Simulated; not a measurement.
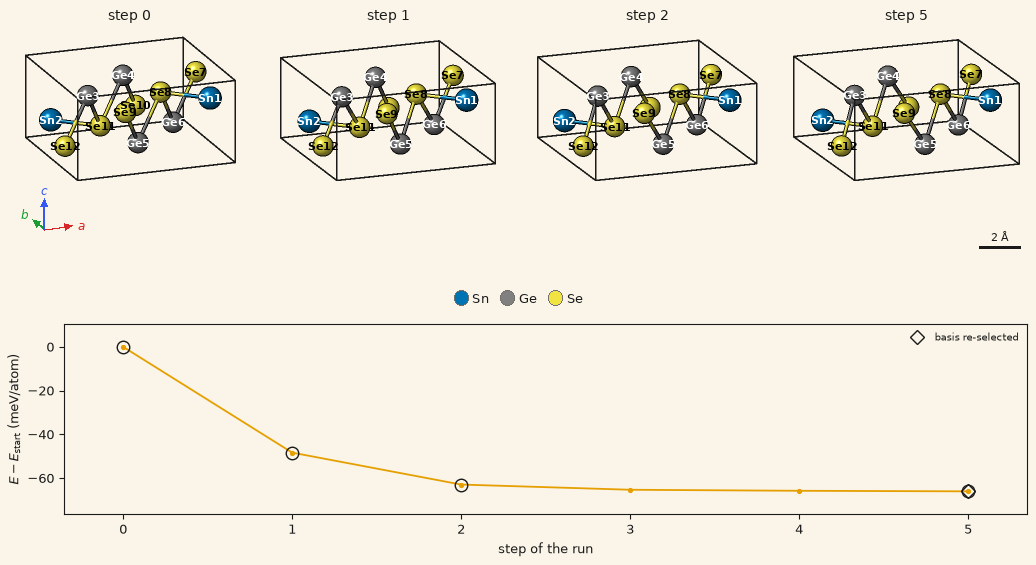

Frames of a relaxation of crystalline SnGe2Se3 (a generated structure, set up in Cmcm) (coarse preliminary run), marked on the history of the run. Style: ball-and-stick. Shown: the cell of the calculation, slightly off an axis.

Level of theory: DFT PBE, scalar-relativistic, plane waves, PAW.

The input:
```yaml
crystal:
  lattice:
    - [6.30311461, -5.70595182, 0.0]
    - [6.30311461, 5.70595182, 0.0]
    - [0.0, 0.0, 4.20987599]
  atoms:
    - { symbol: Sn, position: [0.88, 0.12, 0.75] }
    - { symbol: Sn, position: [0.12, 0.88, 0.25] }
    - { symbol: Ge, position: [0.21333333, 0.45333333, 0.75] }
    - { symbol: Ge, position: [0.54666667, 0.78666667, 0.75] }
    - { symbol: Ge, position: [0.45333333, 0.21333333, 0.25] }
    - { symbol: Ge, position: [0.78666667, 0.54666667, 0.25] }
    - { symbol: Se, position: [0.97733333, 0.68933334, 0.75] }
    - { symbol: Se, position: [0.64399999, 0.35600001, 0.75] }
    - { symbol: Se, position: [0.31066666, 0.02266667, 0.75] }
    - { symbol: Se, position: [0.68933334, 0.97733333, 0.25] }
    - { symbol: Se, position: [0.35600001, 0.64399999, 0.25] }
    - { symbol: Se, position: [0.02266667, 0.31066666, 0.25] }
basis:
  ecutwfc: 420
kpoints:
  mp_grid: { grid: [2, 2, 4] }
hamiltonian:
  xc: pbe
scf:
  occupations: { method: gaussian, width: 0.1 }
  lower_state_search: "off"
output:
  forces: true
  stress: true
  eigenvalues: true
relax:
  adjacent_minimum: "off"
  f_tol: 0.04
  max_steps: 70
  cell: { stress_tol: 0.4 }
```

Run as
```bash
dft run input.yaml --threads 1 --pin off --max-ram 2560MiB --backend cpu --events-out ev --progress --plain --runs-dir out
```

Question: Describe the path.

Answer: The largest moves relative to the cell, 0.45 Å, are those of Ge3, Ge4, Ge5 and Ge6. Ge3 goes along [−2 3 0]. By element the largest moves are Ge 0.45 Å, Se 0.14 Å, Sn 0.10 Å. The drawn cell changes as follows: a = b 8.502 → 8.715 Å (+2.5 %), c 4.210 → 4.137 Å (−1.7 %), γ 84.3° → 89.4°; the volume changes by +3.8 %. Some distances before and after: Ge3–Se7 2.693 → 2.514 Å, Ge3–Se11 2.987 → 2.876 Å, Ge3–Se12 2.987 → 2.890 Å, Sn1–Se10 2.987 → 3.014 Å. Among the angles between lasting bonds that change: Se7–Ge3–Se11 84.7° → 94.4°, Ge3–Se11–Ge4 169.5° → 177.3°, Sn1–Se10–Ge4 169.5° → 177.1°. The space group stays Cmcm (No. 63). The energy falls by 66.0 meV per atom in 4 accepted moves (5 points after the start). The largest force component goes from 0.93 to 0.036 eV/Å. Pressure: −2.47 GPa at the start and 0.06 GPa at the end. The SCF was repeated once at an unchanged geometry on a basis and grid sized afresh for the cell, which shifted the energy by 0.3 meV per atom at most. From step 0 to 1: Ge atoms move most (0.20 Å), volume −2.6 %, energy −48.3 meV per atom. From step 1 to 2: Se atoms move most (0.20 Å), volume +2.8 %, energy −14.6 meV per atom. From step 2 to 5: Ge atoms move most (0.09 Å), volume +3.6 %, energy −3.1 meV per atom.

```tsv
step	E − E(0), meV/atom	largest force component, eV/Å	pressure, GPa	volume, Å³/atom	note
0	0.00	0.9293	-2.47	25.235	
1	-48.34	0.3733	1.24	24.576	
2	-62.93	0.1322	0.54	25.270	
3	-65.31	0.0905	-0.01	26.070	
4	-65.78	0.0364	0.05	26.181	
5	-66.04	0.0358	0.06	26.181	same geometry, new basis
```

Time and hardware: the PBE cell relaxation behind this (12 atoms in its input) took 99 s of wall time on one thread of AMD EPYC 7R43 (Zen 3), with a peak memory of 0.78 GiB. The host was shared, and the program was a development build.
